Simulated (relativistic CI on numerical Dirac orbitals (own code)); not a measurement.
```
atom Th  Z=90  charge=4  electrons=86
nucleus A=232  rms_radius_fm=5.7848
hamiltonian dirac-coulomb  breit=on  qed=on  c_scale=1
orbitals kli  potential=per-configuration
slater_scale 0.9
correlation none
mixing on
configurations
  [Xe] 4f14 5d10 6s2 6p6
  [Kr] 4d9 4f14 5s2 5p6 5d10 5f 6s2 6p6
end
absorption N4,5 T=80 lorentz=3 gauss=0.5
crystal_field free
```

Multiplet model: relativistic Dirac–Coulomb–Breit theory, one configuration a step, Slater integrals scaled by 0.9, 80 K, Voigt broadening (Lorentzian 3 eV, Gaussian 0.5 eV full widths), computed with a radial Dirac CI code.

The N₄,₅ X-ray absorption spectrum that results:

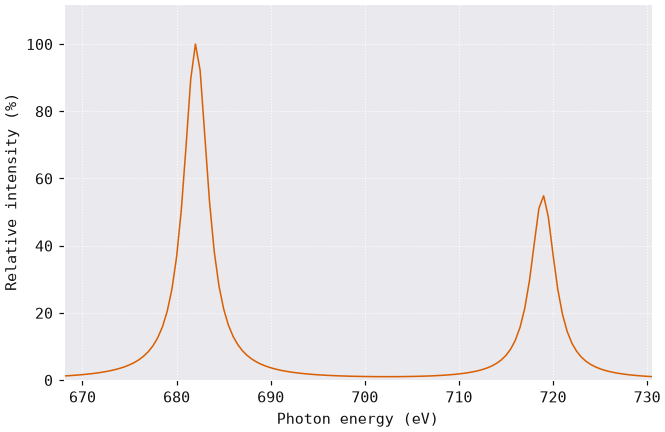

The main maxima lie at 682.0 eV (100) and 718.9 eV (55), heights in % of the largest; the centroid is at 695.1 eV. The lower edge holds 0.65 of the intensity (branching ratio, edges parted at 700 eV), and the core spin-orbit splitting of the orbitals is 37.9 eV. The ground state has S = 0.00.

Caveat: free-ion energies, so absolute edge positions are off by a few eV from solids.
